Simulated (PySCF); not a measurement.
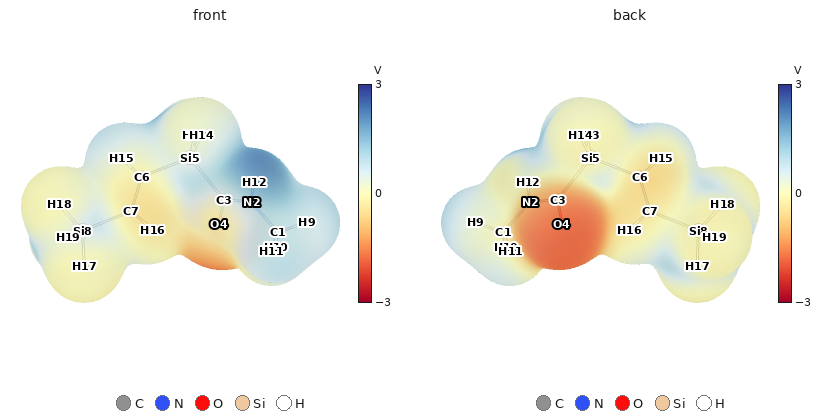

The picture shows: C₄H₁₁NOSi₂ (SMILES CNC(=O)[SiH2]/C=C/[SiH3]). The molecular electrostatic potential painted on the density surface at 0.002 e/bohr³, seen from the front and from behind; red is negative and blue positive.

Geometry: GFN2-xTB.

These are results of PySCF, PBE0/pcSseg-1, SCF density, gas phase, non-relativistic, not measurements.

```xyz
19

C    -3.2152    1.4571    0.1815
N    -2.3945    0.3484    0.6093
C    -1.4173   -0.1924   -0.1511
O    -1.1663    0.2230   -1.2719
Si   -0.3982   -1.6323    0.6030
C     1.4077   -1.1083    0.5840
C     1.9116   -0.1644   -0.2115
Si    3.7160    0.3613   -0.2830
H    -4.2702    1.1758    0.1629
H    -3.0842    2.3151    0.8441
H    -2.8944    1.7248   -0.8242
H    -2.5571   -0.0246    1.5303
H    -0.6225   -2.8341   -0.2042
H    -0.8709   -1.8513    1.9824
H     2.0795   -1.6302    1.2584
H     1.2292    0.3441   -0.8835
H     3.7965    1.8148   -0.1135
H     4.4608   -0.3010    0.7916
H     4.2796   -0.0164   -1.5817
```

> Where is the surface potential most negative and most positive?

The most negative region (about −1.9 V, or −44 kcal/mol for a unit charge) lies over O4, the most positive (about +2.1 V, or +48 kcal/mol for a unit charge) over H12. O4 is a likely acceptor of a hydrogen bond.

> What dipole moment does the calculation give?

Its dipole moment is 3.39 D.

Timing: the PBE0/pcSseg-1 NMR shielding run behind this (19 atoms in its input) took 89 s (wall time) on one thread of Arm Neoverse N1, with a peak memory of 0.93 GiB. The host was shared with other jobs, which can slow a run.
